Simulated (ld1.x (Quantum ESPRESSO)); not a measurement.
# How the scale of all radii shapes a PAW potential for Te

One potential is built and tested. Then the scale of all radii is changed, to learn what it costs or gains.

Method: ld1.x (Quantum ESPRESSO) 7.5, LDA (PZ), scalar-relativistic.

1 further run of the same task is left out (it didn't finish).

## Step 1: Starting point

The settings as typed:

| Quantity | Value |
| --- | --- |
| element | tellurium (Te, Z = 52) |
| type | PAW |
| frozen core | [Kr] |
| valence charge | 16 |
| reference configuration | 4d10 5s2 5p4 |
| partial waves | 5s (bound): rcut 1.62, rcutus 2.12 bohr; 5s channel at -0.7 Ry: rcut 1.62, rcutus 2.12 bohr; 5p (bound): rcut 1.62, rcutus 2.18 bohr; 5p channel at 4.2 Ry: rcut 1.62, rcutus 2.18 bohr; 4d (bound): rcut 1.68, rcutus 2.12 bohr; 4d channel at -2.3 Ry: rcut 1.68, rcutus 2.12 bohr |
| local potential | all-electron potential smoothed inside 2.00 bohr (lloc = -1) |
| core correction | Bessel-smoothed model core inside 0.90 bohr |
| augmentation charge | BESSEL, radius 1.12 bohr |

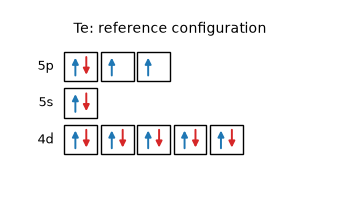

The outer shells as boxes. The arrows follow Hund's rule for the drawing; the calculation itself is spin-unpolarised.

An earlier all-electron run gives the scale for the radii.

All-electron outer shells of the reference configuration (LDA (PZ), scalar-relativistic, ld1.x):

```
shell  level (eV)  outermost node (bohr)  outermost maximum (bohr)
   4s     -163.99                   0.38                      0.70
   4p     -114.19                   0.38                      0.74
   4d      -41.70                   0.36                      0.81
   5s      -15.36                   0.91                      1.77
   5p       -6.12                   1.00                      2.17
```

## Step 2: The first potential

File Te.in:

```
 &input
   title='Te', zed=52., rel=1, dft='PZ', iswitch=3,
   config='[Kr] 4d10 5s2 5p4',
   nld=3, rlderiv=2.35, eminld=-5.0, emaxld=5.0, deld=0.02
 /
 &inputp
   pseudotype=3, lpaw=.true., tm=.true., lloc=-1, rcloc=2.00,
   nlcc=.true., new_core_ps=.true., rcore=0.90,
   which_augfun='BESSEL', rmatch_augfun=1.12,
   file_pseudopw='Te.UPF', file_wfcaegen='ae.wfc', file_wfcncgen='nc.wfc', file_beta='beta', file_chi='chi', file_wfcusgen='us.wfc'
 /
6
5S  1  0   2.00   0.00  1.62  2.12  0.0
5S  1  0   0.00  -0.70  1.62  2.12  0.0
5P  2  1   4.00   0.00  1.62  2.18  0.0
5P  2  1   0.00   4.20  1.62  2.18  0.0
4D  3  2  10.00   0.00  1.68  2.12  0.0
4D  3  2   0.00  -2.30  1.68  2.12  0.0
 &test
   configts(1)='4d10 5s2 5p4'
 /
```

Started as:

```sh
ld1.x < Te.in > Te.out
```

The output, Te.out (without the banner and most projector matrices):

```text
     Program LD1 v.7.5
     --------------------------- All-electron run ----------------------------

     Te
     scalar relativistic calculation

     atomic number is 52.00
     dft =PZ   lsd =0 sic =0 latt =0  beta=0.20 tr2=1.0E-14
     Exchange-correlation= PZ
                           (   1   1   0   0   0   0   0)
     mesh =1245 r(mesh) =  99.36066 a.u. xmin = -7.00 dx = 0.01250
     1 Ry =  13.60569312 eV, c = 137.03599908

     n l     nl                  e(Ry)          e(Ha)          e(eV)
     1 0     1S 1( 2.00)     -2322.0765     -1161.0383    -31593.4607
     2 0     2S 1( 2.00)      -356.1619      -178.0809     -4845.8289
     2 1     2P 1( 6.00)      -319.9077      -159.9539     -4352.5660
     3 0     3S 1( 2.00)       -70.8399       -35.4200      -963.8264
     3 1     3P 1( 6.00)       -59.0541       -29.5271      -803.4722
     4 0     4S 1( 2.00)       -12.0532        -6.0266      -163.9921
     4 1     4P 1( 6.00)        -8.3930        -4.1965      -114.1930
     3 2     3D 1(10.00)       -41.1817       -20.5908      -560.3049
     4 2     4D 1(10.00)        -3.0646        -1.5323       -41.6958
     5 0     5S 1( 2.00)        -1.1290        -0.5645       -15.3605
     5 1     5P 1( 4.00)        -0.4496        -0.2248        -6.1171

     final scf error:  9.5E-15 reached in  36 iterations

     Etot =  -13577.696953 Ry,   -6788.848477 Ha, -184733.978065 eV

     Ekin =   14222.673736 Ry,    7111.336868 Ha,  193509.334242 eV
     Encl =  -32856.317009 Ry,  -16428.158505 Ha, -447032.966382 eV
     Eh   =    5395.624922 Ry,    2697.812461 Ha,   73411.216895 eV
     Exc  =    -339.678602 Ry,    -169.839301 Ha,   -4621.562821 eV

     normalization and overlap integrals

     s(1S/1S) =  1.000000  <r> =   0.0278  <r2> =    0.0010  r(max) =   0.0181
     s(2S/2S) =  1.000000  <r> =   0.1200  <r2> =    0.0170  r(max) =   0.1014
     s(2P/2P) =  1.000000  <r> =   0.1048  <r2> =    0.0134  r(max) =   0.0810
     s(3S/3S) =  1.000000  <r> =   0.3226  <r2> =    0.1190  r(max) =   0.2934
     s(3P/3P) =  1.000000  <r> =   0.3206  <r2> =    0.1192  r(max) =   0.2861
     s(4S/4S) =  1.000000  <r> =   0.7646  <r2> =    0.6613  r(max) =   0.7038
     s(4P/4P) =  1.000000  <r> =   0.8213  <r2> =    0.7699  r(max) =   0.7399
     s(3D/3D) =  1.000000  <r> =   0.2970  <r2> =    0.1045  r(max) =   0.2372
     s(4D/4D) =  1.000000  <r> =   0.9732  <r2> =    1.1147  r(max) =   0.8076
     s(5S/5S) =  1.000000  <r> =   2.0763  <r2> =    4.9022  r(max) =   1.7749
     s(5P/5P) =  1.000000  <r> =   2.6629  <r2> =    8.2318  r(max) =   2.1679

     ------------------------ End of All-electron run ------------------------

     --------------------- Generating PAW atomic setup --------------------

      Generating local potential from pseudized AE potential:
      Matching radius rcloc =   2.0000

      Local pseudo, rcloc= 2.011 Estimated cut-off energy=     6.17 Ry

      Computing core charge for nlcc:

       r > 0.90 : true rho core
      Core charge pseudized with two Bessel functions
      Integrated core pseudo-charge :  12.52
      Wfc-us  5S rcutus= 2.114  Estimated cut-off energy=    10.63 Ry
      Wfc-us  5S rcutus= 2.114  Estimated cut-off energy=    11.48 Ry
      Wfc-us  5P rcutus= 2.168  Estimated cut-off energy=    15.94 Ry
      Wfc-us  5P rcutus= 2.168  Estimated cut-off energy=    29.18 Ry
      Wfc-us  4D rcutus= 2.114  Estimated cut-off energy=    27.96 Ry
      Wfc-us  4D rcutus= 2.114  Estimated cut-off energy=    46.74 Ry

     Required augmentation: BESSEL   radius:    1.120000
     Suggested rho cutoff for augmentation:  77.52 Ry

     Estimated PAW energy = -500.657191 Ryd

     The PAW screened D coefficients
     3.00373     2.09997     0.00000     0.00000     0.00000     0.00000
     2.09997     1.46911     0.00000     0.00000     0.00000     0.00000
     0.00000     0.00000     0.70243     0.87395     0.00000     0.00000
     0.00000     0.00000     0.87395     1.29171     0.00000     0.00000
     0.00000     0.00000     0.00000     0.00000    -3.27589    -1.91394
     0.00000     0.00000     0.00000     0.00000    -1.91394    -4.38116

     The PAW descreened D coefficients (US)
    -1.69199    -1.17799     0.00000     0.00000     0.00000     0.00000
    -1.17799    -0.81998     0.00000     0.00000     0.00000     0.00000
     0.00000     0.00000    -0.55205    -0.67365     0.00000     0.00000
     0.00000     0.00000    -0.67365    -0.67860     0.00000     0.00000
     0.00000     0.00000     0.00000     0.00000     8.71136    -0.26923
     0.00000     0.00000     0.00000     0.00000    -0.26923   -12.49653

     ------------------- End of pseudopotential generation -------------------

     [... the all-electron block is printed once more ...]


     Computing logarithmic derivative in   2.35144
     Computing logarithmic derivative in   2.35144
     Computing the partial wave expansion
     R is outside the sphere for l=    0 j= 0.00
     R is outside the sphere for l=    0 j= 0.00
     R is outside the sphere for l=    1 j= 0.00
     R is outside the sphere for l=    1 j= 0.00
     R is outside the sphere for l=    2 j= 0.00
     R is outside the sphere for l=    2 j= 0.00

     ---------------------- Testing the pseudopotential ----------------------

     Te
     scalar relativistic calculation

     atomic number is 52.00   valence charge is 16.00
     dft = SLA  PZ   NOGX NOGC   lsd =0 sic =0 latt =0  beta=0.20 tr2=1.0E-14
     mesh =1245 r(mesh) =  99.36066 xmin = -7.00 dx = 0.01250

     n l     nl             e AE (Ry)        e PS (Ry)    De AE-PS (Ry)
     3 2     4D   1(10.00)       -3.06458       -3.06454       -0.00004
     1 0     5S   1( 2.00)       -1.12898       -1.12898        0.00001
     2 1     5P   1( 4.00)       -0.44960       -0.44960        0.00000

     eps = 1.1E-16  iter =  6

     Etot =  -13577.696953 Ry,   -6788.848477 Ha, -184733.978065 eV
     Etotps =  -500.657054 Ry,    -250.328527 Ha,   -6811.786230 eV

     Ekin =     337.305074 Ry,     168.652537 Ha,    4589.269321 eV
     Encl =    -660.651313 Ry,    -330.325657 Ha,   -8988.619033 eV
     Ehrt =     162.367875 Ry,      81.183937 Ha,    2209.127475 eV
     Ecxc =    -339.678688 Ry,    -169.839344 Ha,   -4621.563993 eV
     (Ecc =     -28.203375 Ry,     -14.101687 Ha,    -383.726464 eV)

     ---------------------- End of pseudopotential test ----------------------
```

Run time: 2.5 s. Hardware: 1 thread, shared host. (Generation and the later configuration tests together.)

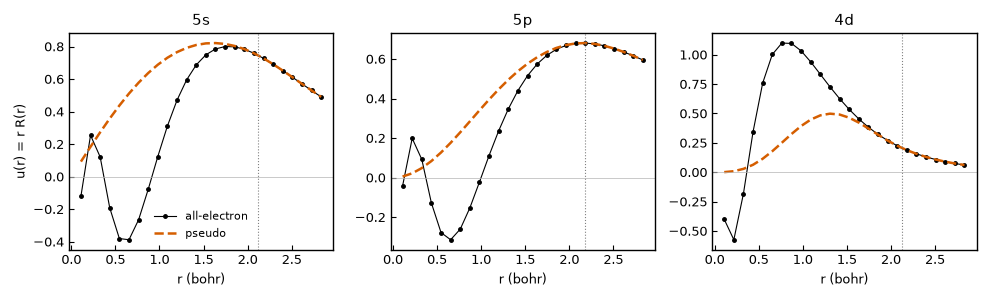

Bound waves of the atom and their pseudo partners (5s, 5p, 4d), with the matching radii dotted. The curves join 26 sampled radii, too few to resolve the innermost nodes.

## Step 3: Testing the new file in other configurations

File Te.test.in:

```
 &input
   title='Te', zed=52., rel=1, dft='PZ', iswitch=2,
   config='[Kr] 4d10 5s2 5p4'
 /
 &test
   file_pseudo='Te.UPF', nconf=10,
   configts(1)='4d10 5s2 5p4',
   configts(2)='4d10 5s2 5p3',
   configts(3)='4d10 5s2 5p2',
   configts(4)='4d10 5s2 5p1',
   configts(5)='4d10 5s1 5p4',
   configts(6)='4d10 5s2 5p0',
   configts(7)='4d9 5s2 5p5',
   configts(8)='4d9 5s2 5p4',
   configts(9)='4d10 5s2 5p4', lsdts(9)=1,
   configts(10)='4d10 5s2 5p3', lsdts(10)=1
 /
```

Started as:

```sh
ld1.x < Te.test.in > Te.test.out
```

Te.test.out, the pseudopotential blocks:

```text
     ---------------------- Testing the pseudopotential ----------------------

     Te
     scalar relativistic calculation

     atomic number is 52.00   valence charge is 16.00
     dft =SLA  PZ   NOGX NOGC   lsd =0 sic =0 latt =0  beta=0.20 tr2=1.0E-14
     mesh =1245 r(mesh) =  99.36066 xmin = -7.00 dx = 0.01250

     n l     nl             e AE (Ry)        e PS (Ry)    De AE-PS (Ry)
     3 2     4D   1(10.00)       -3.06458       -3.06454       -0.00004
     1 0     5S   1( 2.00)       -1.12898       -1.12898        0.00001
     2 1     5P   1( 4.00)       -0.44960       -0.44960        0.00000

     eps = 7.1E-17  iter =  6

     Etot =  -13577.696953 Ry,   -6788.848477 Ha, -184733.978065 eV
     Etotps =  -500.657053 Ry,    -250.328527 Ha,   -6811.786230 eV

     Ekin =     337.305074 Ry,     168.652537 Ha,    4589.269322 eV
     Encl =    -660.651314 Ry,    -330.325657 Ha,   -8988.619033 eV
     Ehrt =     162.367875 Ry,      81.183937 Ha,    2209.127475 eV
     Ecxc =    -339.678688 Ry,    -169.839344 Ha,   -4621.563993 eV
     (Ecc =     -28.203375 Ry,     -14.101687 Ha,    -383.726464 eV)

     ---------------------- End of pseudopotential test ----------------------

     ---------------------- Testing the pseudopotential ----------------------

     Te
     scalar relativistic calculation

     atomic number is 52.00   valence charge is 16.00
     dft =SLA  PZ   NOGX NOGC   lsd =0 sic =0 latt =0  beta=0.20 tr2=1.0E-14
     mesh =1245 r(mesh) =  99.36066 xmin = -7.00 dx = 0.01250

     n l     nl             e AE (Ry)        e PS (Ry)    De AE-PS (Ry)
     3 2     4D   1(10.00)       -3.72966       -3.72872       -0.00095
     1 0     5S   1( 2.00)       -1.74453       -1.74457        0.00003
     2 1     5P   1( 3.00)       -1.02138       -1.02135       -0.00003

     eps = 9.3E-15  iter = 17

     Etot =  -13576.968165 Ry,   -6788.484083 Ha, -184724.062397 eV
     Etotps =  -499.928087 Ry,    -249.964043 Ha,   -6801.868131 eV
     dEtot_ae =       0.728788 Ry
     dEtot_ps =       0.728967 Ry,   Delta E=      -0.000179 Ry

     Ekin =     336.550985 Ry,     168.275493 Ha,    4579.009427 eV
     Encl =    -649.683259 Ry,    -324.841630 Ha,   -8839.391049 eV
     Ehrt =     152.339797 Ry,      76.169899 Ha,    2072.688531 eV
     Ecxc =    -339.135610 Ry,    -169.567805 Ha,   -4614.175040 eV
     (Ecc =     -28.203375 Ry,     -14.101687 Ha,    -383.726464 eV)

     ---------------------- End of pseudopotential test ----------------------

     ---------------------- Testing the pseudopotential ----------------------

     Te
     scalar relativistic calculation

     atomic number is 52.00   valence charge is 16.00
     dft =SLA  PZ   NOGX NOGC   lsd =0 sic =0 latt =0  beta=0.20 tr2=1.0E-14
     mesh =1245 r(mesh) =  99.36066 xmin = -7.00 dx = 0.01250

     n l     nl             e AE (Ry)        e PS (Ry)    De AE-PS (Ry)
     3 2     4D   1(10.00)       -4.48943       -4.48666       -0.00278
     1 0     5S   1( 2.00)       -2.43075       -2.43101        0.00026
     2 1     5P   1( 2.00)       -1.66050       -1.66047       -0.00003

     eps = 2.1E-15  iter = 14

     Etot =  -13575.632435 Ry,   -6787.816218 Ha, -184705.888862 eV
     Etotps =  -498.592041 Ry,    -249.296021 Ha,   -6783.690310 eV
     dEtot_ae =       2.064518 Ry
     dEtot_ps =       2.065012 Ry,   Delta E=      -0.000494 Ry

     Ekin =     335.047034 Ry,     167.523517 Ha,    4558.547128 eV
     Encl =    -636.745717 Ry,    -318.372859 Ha,   -8663.366827 eV
     Ehrt =     141.613646 Ry,      70.806823 Ha,    1926.751815 eV
     Ecxc =    -338.507005 Ry,    -169.253502 Ha,   -4605.622427 eV
     (Ecc =     -28.203375 Ry,     -14.101687 Ha,    -383.726464 eV)

     ---------------------- End of pseudopotential test ----------------------

     ---------------------- Testing the pseudopotential ----------------------

     Te
     scalar relativistic calculation

     atomic number is 52.00   valence charge is 16.00
     dft =SLA  PZ   NOGX NOGC   lsd =0 sic =0 latt =0  beta=0.20 tr2=1.0E-14
     mesh =1245 r(mesh) =  99.36066 xmin = -7.00 dx = 0.01250

     n l     nl             e AE (Ry)        e PS (Ry)    De AE-PS (Ry)
     3 2     4D   1(10.00)       -5.32587       -5.31878       -0.00709  !
     1 0     5S   1( 2.00)       -3.17071       -3.17164        0.00093
     2 1     5P   1( 1.00)       -2.35117       -2.35124        0.00007

     eps = 7.2E-15  iter = 21

     Etot =  -13573.630912 Ry,   -6786.815456 Ha, -184678.656752 eV
     Etotps =  -496.589949 Ry,    -248.294974 Ha,   -6756.450452 eV
     dEtot_ae =       4.066041 Ry
     dEtot_ps =       4.067105 Ry,   Delta E=      -0.001063 Ry

     Ekin =     332.740977 Ry,     166.370489 Ha,    4527.171629 eV
     Encl =    -622.094887 Ry,    -311.047444 Ha,   -8464.032127 eV
     Ehrt =     130.587408 Ry,      65.293704 Ha,    1776.732198 eV
     Ecxc =    -337.823447 Ry,    -168.911724 Ha,   -4596.322151 eV
     (Ecc =     -28.203375 Ry,     -14.101687 Ha,    -383.726464 eV)

     ---------------------- End of pseudopotential test ----------------------

     ---------------------- Testing the pseudopotential ----------------------

     Te
     scalar relativistic calculation

     atomic number is 52.00   valence charge is 16.00
     dft =SLA  PZ   NOGX NOGC   lsd =0 sic =0 latt =0  beta=0.20 tr2=1.0E-14
     mesh =1245 r(mesh) =  99.36066 xmin = -7.00 dx = 0.01250

     n l     nl             e AE (Ry)        e PS (Ry)    De AE-PS (Ry)
     3 2     4D   1(10.00)       -3.82908       -3.83379        0.00472
     1 0     5S   1( 1.00)       -1.80244       -1.80238       -0.00006
     2 1     5P   1( 4.00)       -1.06590       -1.06591        0.00001

     eps = 5.0E-15  iter = 16

     Etot =  -13576.238302 Ry,   -6788.119151 Ha, -184714.132105 eV
     Etotps =  -499.198239 Ry,    -249.599120 Ha,   -6791.938053 eV
     dEtot_ae =       1.458651 Ry
     dEtot_ps =       1.458814 Ry,   Delta E=      -0.000163 Ry

     Ekin =     335.383050 Ry,     167.691525 Ha,    4563.118861 eV
     Encl =    -646.607070 Ry,    -323.303535 Ha,   -8797.537361 eV
     Ehrt =     151.016272 Ry,      75.508136 Ha,    2054.681050 eV
     Ecxc =    -338.990492 Ry,    -169.495246 Ha,   -4612.200604 eV
     (Ecc =     -28.203375 Ry,     -14.101687 Ha,    -383.726464 eV)

     ---------------------- End of pseudopotential test ----------------------

     ---------------------- Testing the pseudopotential ----------------------

     Te
     scalar relativistic calculation

     atomic number is 52.00   valence charge is 16.00
     dft =SLA  PZ   NOGX NOGC   lsd =0 sic =0 latt =0  beta=0.20 tr2=1.0E-14
     mesh =1245 r(mesh) =  99.36066 xmin = -7.00 dx = 0.01250

     n l     nl             e AE (Ry)        e PS (Ry)    De AE-PS (Ry)
     3 2     4D   1(10.00)       -6.22790       -6.20861       -0.01929  !
     1 0     5S   1( 2.00)       -3.95225       -3.95465        0.00240
     2 1     5P   1( 0.00)       -3.08062       -3.08058       -0.00004

     eps = 9.1E-15  iter = 24

     Etot =  -13570.918378 Ry,   -6785.459189 Ha, -184641.750849 eV
     Etotps =  -493.876617 Ry,    -246.938309 Ha,   -6719.533693 eV
     dEtot_ae =       6.778575 Ry
     dEtot_ps =       6.780436 Ry,   Delta E=      -0.001861 Ry

     Ekin =     329.754436 Ry,     164.877218 Ha,    4486.537664 eV
     Encl =    -606.077154 Ry,    -303.038577 Ha,   -8246.099769 eV
     Ehrt =     119.568630 Ry,      59.784315 Ha,    1626.814089 eV
     Ecxc =    -337.122529 Ry,    -168.561265 Ha,   -4586.785677 eV
     (Ecc =     -28.203375 Ry,     -14.101687 Ha,    -383.726464 eV)

     ---------------------- End of pseudopotential test ----------------------
```

4 tests gave no usable energy difference (4d9 5s2 5p5; 4d9 5s2 5p4); the test run stopped with "negative rho".

The tests as a table, with energies relative to 4d10 5s2 5p4.

| valence configuration | charge | ΔE all-electron (eV) | error AE − PS (meV) |
| --- | --- | --- | --- |
| 4d10 5s2 5p3 | +1 | 9.916 | -2.4 |
| 4d10 5s2 5p2 | +2 | 28.089 | -6.7 |
| 4d10 5s2 5p1 | +3 | 55.321 | -14 |
| 4d10 5s1 5p4 | +1 | 19.846 | -2.2 |
| 4d10 5s2 5p0 | +4 | 92.227 | -25 |

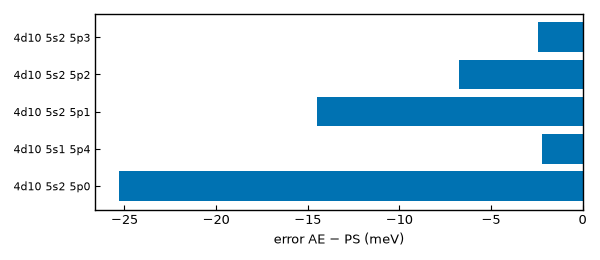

Error of the potential in each test configuration.

## Step 4: Logarithmic derivatives

Taken from the files of the generation run. The phase is arctan(r·u′/u) with u = r·R, unwrapped, with energies in Ry. A pole is an energy at which the radial function vanishes at the test radius. The pseudo phase is shifted by a multiple of π to meet the all-electron one at the reference energy. Levels narrower than the energy grid can be missing from the poles. The last column is the largest difference on the grid between −1 and +1 Ry.

| channel | radius (bohr) | reference (Ry) | poles AE | poles PS | window around the reference with phases within 0.05 rad (Ry) | largest difference near zero (rad) |
| --- | --- | --- | --- | --- | --- | --- |
| s | 2.35 | -1.13 | 0.55 | 0.55, 3.45 | below 2.9 | 0.001 |
| p | 2.35 | -0.45 | 2.07 | 2.07 | the whole range | 0.000 |
| d | 2.35 | -3.06 | -2.99, 4.72 | -2.99, 3.45 | below 0.4 | 0.261 |

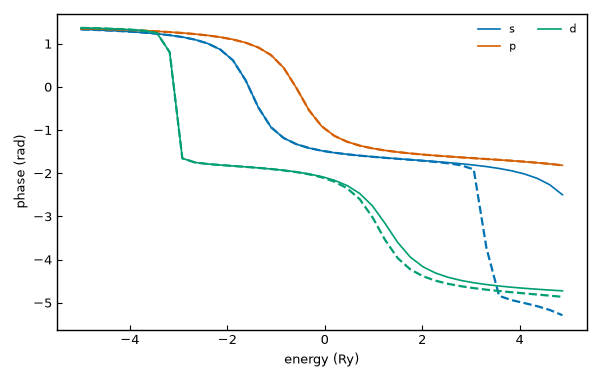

Phases by channel: all-electron solid, pseudo dashed.

## Step 5: Plane-wave convergence, by spherical Bessel functions

A separate test, outside the generator: the pseudo-atom's Hamiltonian at the reference potential is diagonalised in spherical Bessel functions j_l(qr) that vanish at 20 bohr, with q² up to the cutoff.

All-electron valence levels (Ry): 5s -1.1290, 5p -0.4496, 4d -3.0646. The lowest levels of each channel (Ry) by cutoff; the last column sums, over occupied levels, occupation times the distance from the level at 400 Ry. A positive value at high cutoff is not a bound level.

```
cutoff (Ry)     s #1     p #1     d #1    f #1  Σ f·Δε (mRy)
          8  -1.1291  -0.4494  -2.8161  0.1140        2488.4
         12  -1.1292  -0.4498  -3.0071  0.1140         576.8
         15  -1.1293  -0.4499  -3.0393  0.1140         254.0
         21  -1.1294  -0.4500  -3.0624  0.1140          22.1
         25  -1.1294  -0.4500  -3.0639  0.1140           7.2
         35  -1.1294  -0.4500  -3.0644  0.1140           2.5
         40  -1.1294  -0.4500  -3.0645  0.1140           0.8
         50  -1.1294  -0.4500  -3.0646  0.1140           0.5
        400  -1.1294  -0.4500  -3.0646  0.1140           0.0
```

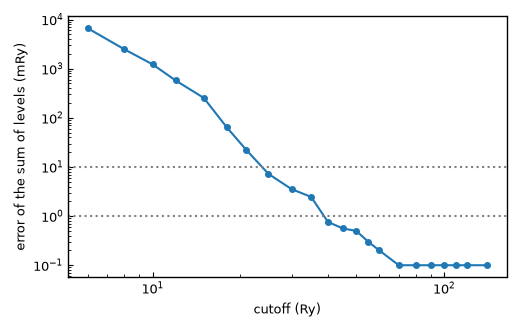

Occupation-weighted error of the valence levels against the cutoff; the dotted lines mark 10 and 1 mRy.

The sum stays within 10 mRy from 25 Ry and within 1 mRy from 40 Ry. The sum leaves out empty levels, which can need more. Ghost test: no level below the all-electron spectrum of its channel (s, p, d, f tested).

(Part 1 of 2 ends here.)
